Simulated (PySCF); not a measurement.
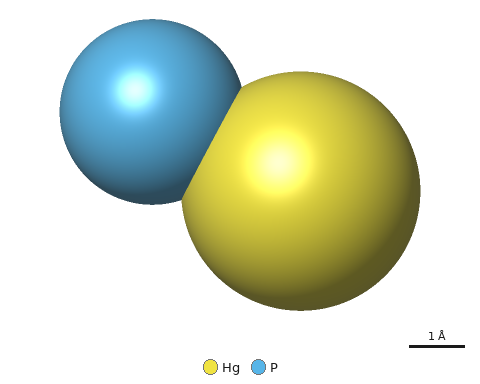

A diatomic species, drawn at its HF/def2-SVPD (UHF) bond length. The species has charge −1 and is a spin triplet. Singly occupied orbitals: π↑↑. Program: PySCF 2.14.0; Hg def2-SVPD with ECP60, P def2-SVPD; scalar-relativistic core potentials.

Give the equilibrium distance, the harmonic wavenumber and the dissociation energy to ground-configuration atoms with B97-3/def2-SVPD (UKS); HF/def2-SVPD (UHF); M06-L/def2-SVPD (UKS); MP2/def2-SVPD (UHF); PBE/def2-SVPD (UKS); SCS-MP2/def2-SVPD (UHF); r2SCAN/def2-SVPD (UKS).

The species is HgP(-).

```
                  level  r_e (Å)  ω_e (cm⁻¹)  D_e (eV)
  B97-3/def2-SVPD (UKS)    3.065         120      1.12
     HF/def2-SVPD (UHF)    3.099         118      0.92
  M06-L/def2-SVPD (UKS)    3.059         125      1.17
    MP2/def2-SVPD (UHF)    2.986         137      1.19
    PBE/def2-SVPD (UKS)    2.996         129      1.35
SCS-MP2/def2-SVPD (UHF)    3.040         130      1.10
 r2SCAN/def2-SVPD (UKS)    2.970         133      1.28
```
